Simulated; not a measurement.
**C$_{2}$H$_{9}$NSi (SMILES C[SiH](C)N): density, localisation and related maps**

```
atom    x (Å)    y (Å)    z (Å)
   C  -2.4166   1.5903  -0.1861
   C   0.5451   0.8970   0.2021
   N  -0.6545   1.6506  -2.5101
  Si  -0.9050   0.8293  -1.0015
   H  -3.2996   1.4894  -0.8213
   H  -2.6284   1.1083   0.7724
   H  -2.2617   2.6560   0.0109
   H  -1.1542  -0.6010  -1.3346
   H   0.7591   1.9270   0.5042
   H   0.3279   0.3210   1.1076
   H   1.4551   0.4843  -0.2432
   H  -0.7179   2.6570  -2.5591
   H   0.0055   1.2996  -3.1882
```

Geometry: B3LYP-D3(BJ)/6-311G**.

These are results of isolated molecule in a Gaussian basis; Kohn-Sham density functional theory, functional PBE0, not measurements.

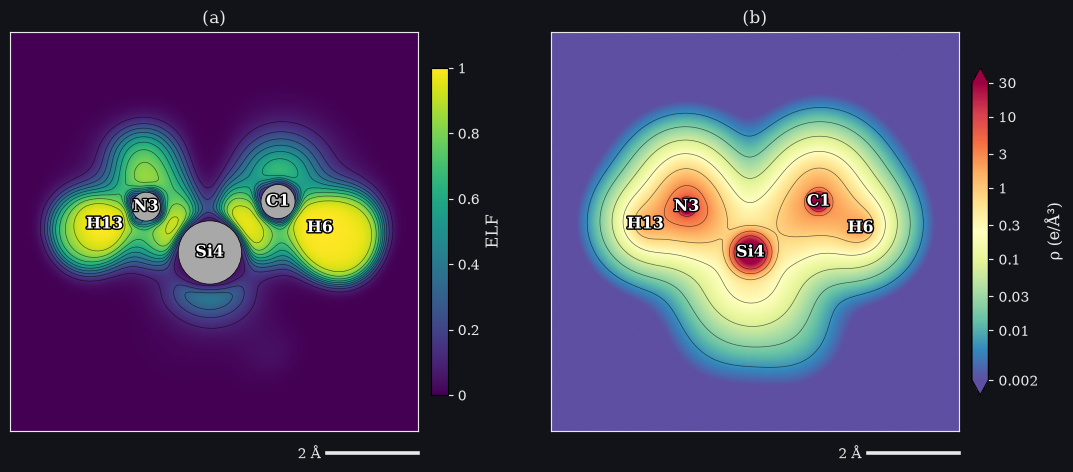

Figure 1. (a) electron localisation function; (b) total electron density on the plane of atoms C1, Si4 and N3. Grey discs cover the atomic cores in the ELF map.

**Describe what can be read from this map.**

- The section cuts through C, N, Si and H sites.
- Si–N (1.74 Å): ρ is about 1.1 e/Å³ halfway; the ELF peaks at about 0.90 between the atoms (a shared but strongly polarised pair).
- C–Si (1.88 Å): ρ is about 0.96 e/Å³ halfway; the ELF peaks at about 0.95 between the atoms, as expected for a shared electron pair.
- N–H (1.01 Å): ρ is about 2.8 e/Å³ halfway; the ELF climbs to about 1 towards the hydrogen, as it does in any bond to H: a covalent bond by its length.
- C–H (1.09 Å): ρ at the midpoint is about 1.9 e/Å³; the ELF climbs to about 1 towards the hydrogen: a covalent bond by its length.

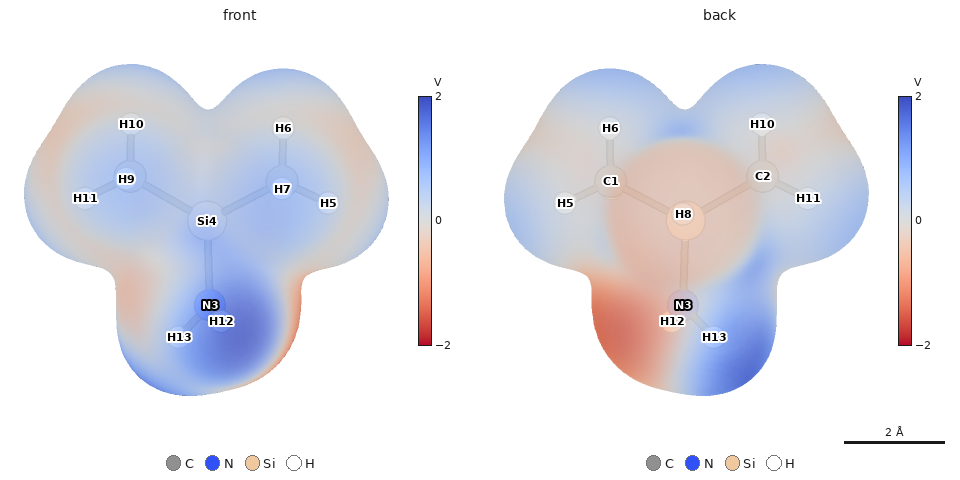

Figure 2. The electrostatic potential painted on the density surface at 0.002 e/bohr³, seen from the front and from behind; red is negative and blue positive.

**Where is the surface potential most negative and most positive?**

The most negative region (about −1.4 V, or −32 kcal/mol for a unit charge) lies over N3, the most positive (about +1.6 V, or +37 kcal/mol for a unit charge) over H12 and H13. N3 is a likely acceptor of a hydrogen bond.

**How polar is the molecule by this calculation?**

Its dipole moment is 1.11 D.

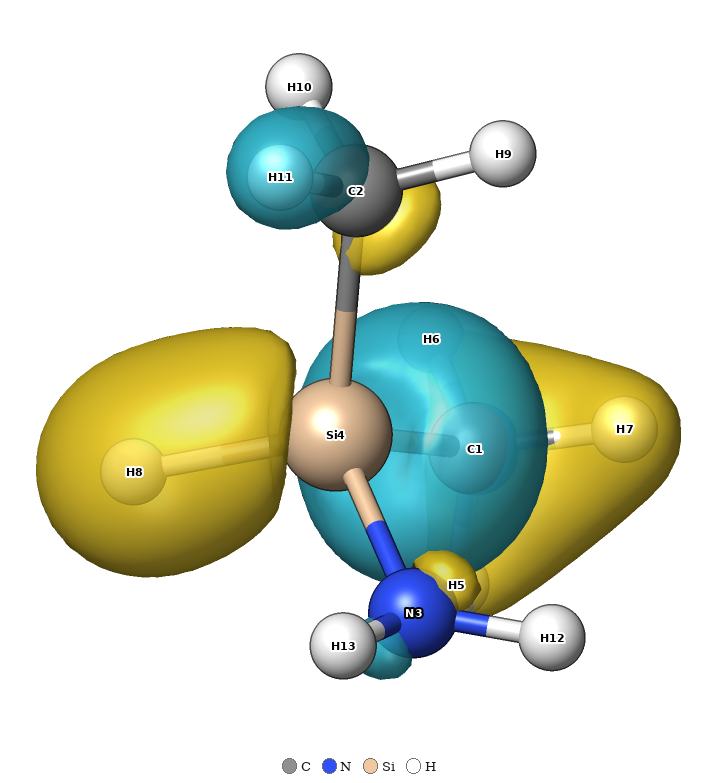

Figure 3. The HOMO−1 at ±0.15 Å⁻³ᐟ² (yellow and cyan are the two phases), seen at an oblique angle.

**Describe this orbital and give its energy.**

By Hirshfeld shares it lies mainly on C1 (about 35 %), Si4 (about 25 %) and H8 (about 15 %). Its energy is −8.66 eV.

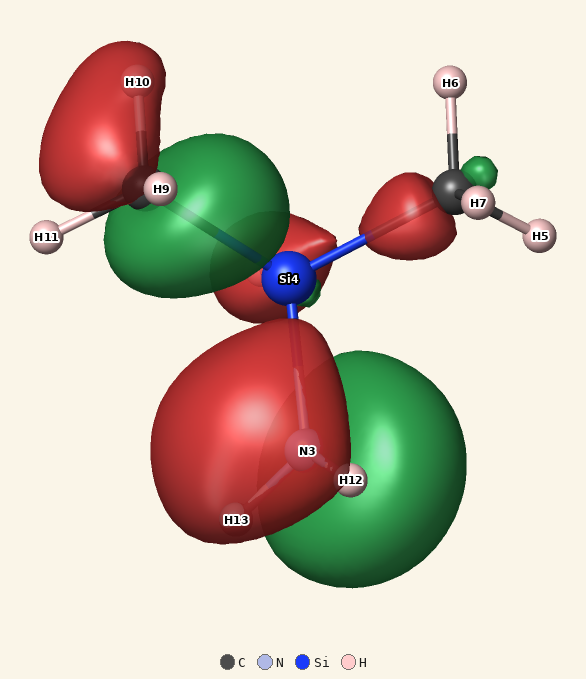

Figure 4. The HOMO at ±0.1 Å⁻³ᐟ² (green and red are the two phases), seen across its widest extent.

**What is the character of this orbital?**

It lies mainly on N3 (about 55 %), C2 (about 10 %) and Si4 (about 10 %). Its energy is −7.08 eV.

Run time: the run behind this (13 atoms in its input) needed 7.5 s on 2 threads of Arm Neoverse V2. Command: `dft run input.yaml --threads 2 --pin off --max-ram 4350MiB --events-out events.jsonl --progress --plain --runs-dir runs`. The host was shared, so the time is rough. The program was a development build.
